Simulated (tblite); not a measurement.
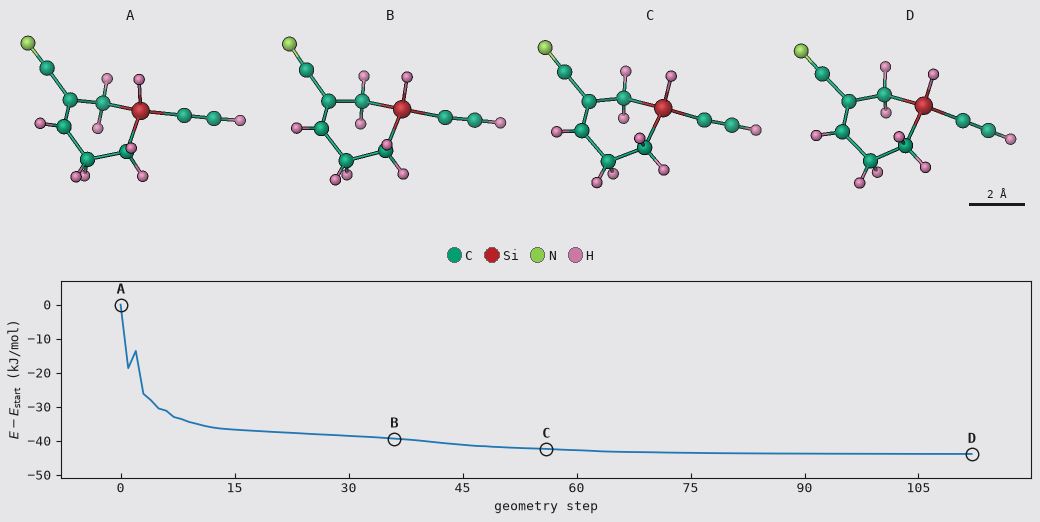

Frames of a relaxation of C8H9NSi, marked on the history of the run. Style: ball-and-stick. Shown at a tilt.

The calculation used GFN2-xTB geometry optimisation, gas phase in tblite. 

### What happens along the run?

The atom that moves furthest after the best rigid fit is an H atom (0.85 Å). By element the largest moves are H 0.85 Å, C 0.54 Å, N 0.38 Å, Si 0.27 Å. Near-neighbour distances that change, for instance: C–Si 1.837 → 1.908 Å, C–Si 1.801 → 1.851 Å, C–H 1.135 → 1.091 Å, C–C 1.499 → 1.538 Å. Bond angles that change, for instance: Si–C–C 101.9° → 109.2°, C–Si–H 105.5° → 111.7°, H–C–H 112.5° → 107.0°. Among other motions, torsion angles change about C–Si by about 35°, C–Si by about 30°, C–C by about 20°. After 112 geometry steps the energy has fallen by 43.8 kJ/mol. Cost: 1.7 s on 1 thread of Arm Neoverse N1, on a shared host. From step 0 to 36: an H atom moves most (0.31 Å), energy −39.3 kJ/mol. From step 36 to 56: an H atom moves most (0.40 Å), energy −3.02 kJ/mol. From step 56 to 112: an H atom moves most (0.39 Å), energy −1.49 kJ/mol.
